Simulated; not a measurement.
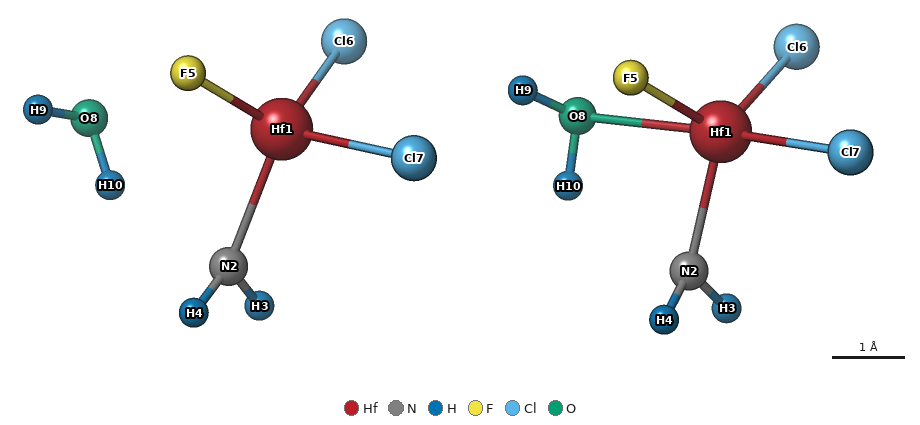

Two geometries of HfNH4OCl2F, drawn at one scale. One is the start of a relaxation, the other its converged end. The picture is a ball-and-stick view, seen at a tilt.

Theory: RKS PBE-D4/def2-SVP. Set-up: no spin polarisation; force threshold 0.03 eV/Å; at most 50 steps.

Which of the two is the end point?

Answer. The right one is the relaxed one. The run was meant to prepare an end point of a later path (reaction) calculation, from a guessed geometry; whether the relaxed structure still is that end point isn't judged here. The energy falls by 11.5 kcal/mol in 11 geometry steps. Largest force component: 1.9 eV/Å at the start, 0.026 eV/Å at the end. The atom that moves furthest after the best rigid fit is O8 (0.51 Å). Largest moves by element: O 0.51 Å, H 0.47 Å, Hf 0.36 Å, Cl 0.35 Å, F 0.27 Å, N 0.08 Å. Among the contacts that change: Hf1–O8 3.256 → 2.400 Å, Hf1–H9 3.615 → 2.944 Å, Hf1–H10 3.023 → 2.645 Å, Hf1–N2 2.153 → 2.056 Å. New bonds form, among them: Hf1–O8 (3.26 → 2.40 Å). Among the angles between lasting bonds that change: F5–Hf1–Cl7 104.4° → 97.4°, N2–Hf1–Cl7 107.0° → 101.6°, F5–Hf1–Cl6 120.3° → 125.3°.

Limits of the set-up: the start holds two separate molecules, 2.3 Å apart at their closest, whose relative position is a soft coordinate.

Timing: a run of the PBE-D4/def2-SVP relaxation behind this (10 atoms in its input) took 29 s of wall time on 4 threads of Arm Neoverse V2, with a peak memory of 0.2 GiB. Command: `dft run input.yaml --threads 4 --pin off --max-ram 5120MiB --backend cpu --events-out ev --progress --plain --runs-dir out`. The host was shared, so the time is rough. The program was a development build.
